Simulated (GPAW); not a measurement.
## TaSi2As4 monolayer: dipole along the normal against field, fitted and tested on a withheld row

System: TaSi2As4 monolayer, 4 As, 2 Si and 1 Ta in the cell. Cell as run: a = 3.687, b = 3.687, c = 24.018 Å, angles 90.0, 90.0, 120.0°, 7 atoms. From the study “Screening of a field by TaSi2As4 monolayer”.

Method: GPAW, PAW setups; layer in a repeated cell with vacuum, relaxation of atoms and in-plane cell; induced dipole against applied field (GPAW 26.7.0). Settings shared by all rows: cutoff 400 eV. One magnetic start was tried; another order may lie lower. The layer's cell and atoms come from the relaxation; spin-orbit coupling and temperature are left out.

Results; the value marked ? is withheld:

| field (V/Å) | dipole along the normal (e·Å) |
| --- | --- |
| -0.2 | ? |
| -0.1 | -0.0790 |
| -0.05 | -0.0395 |
| 0 | 0.0009 |
| 0.05 | 0.0395 |
| 0.1 | 0.0790 |
| 0.2 | 0.1580 |
| 0.3 | 0.2371 |

Q: Choose a law, fit it, and give the withheld dipole along the normal (field = -0.2 V/Å).

**Law.** In a weak field the induced dipole is proportional to the field, so the points should lie on a straight line whose intercept is the permanent dipole. In symbols, p = c0 + c1 F, with dipole along the normal in e·Å.

**Fit.** Least squares on 7 rows: the means are 0.0714286 for F and 0.0565714 for the value; the sums about the means are Sxx = 0.119286 and Sxy = 0.0941943. So c1 = Sxy/Sxx = 0.789653 and c0 = 0.0565714 − c1 × 0.0714286 = 1.6766e-4.

| field (V/Å) | computed | fit | computed − fit |
| --- | --- | --- | --- |
| -0.1 | -0.0790 | -0.07880 | -0.00020 |
| -0.05 | -0.0395 | -0.03931 | -0.00019 |
| 0 | 0.0009 | 0.00017 | 0.00073 |
| 0.05 | 0.0395 | 0.03965 | -0.00015 |
| 0.1 | 0.0790 | 0.07913 | -0.00013 |
| 0.2 | 0.1580 | 0.15810 | -0.00010 |
| 0.3 | 0.2371 | 0.23706 | 0.00004 |

The slope, 0.79 e Å²/V, is the response of the cell; times 14.40 eV Å it is a polarisability volume α of 11.4 Å³. Over the cell's area of 11.77 Å², 4πα/A = 12.1 Å, which in a slab model is d (1 − 1/ε).

**Prediction.** At field = -0.2 V/Å the law predicts -0.15776 e·Å. The computed value is -0.1580 e·Å, 0.00024 below the prediction (0.2 % of it). The row lies beyond the fitted rows, so this is an extrapolation. The miss is smaller than the rms residual of the fit, 0.00031.

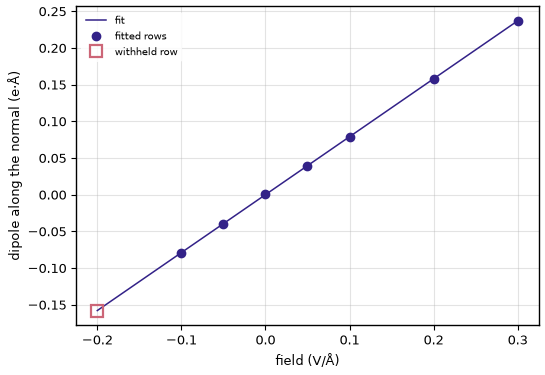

The rows, the fitted law and the withheld row.

Wall times in the study that this comes from, which may hold more runs than are used here (GPAW, whole script, PBE, spin-polarised, TaSi2As4, 7 atoms, k-mesh 9×9, cutoff 400 eV): 8 runs, 2.7 to 11 min each, on 1 thread of Arm Neoverse V2, shared host.

[Hosts, paths, dates, database ids (printed as entryN), source tags and the programs' standing remarks are cut or masked in the printed files.]
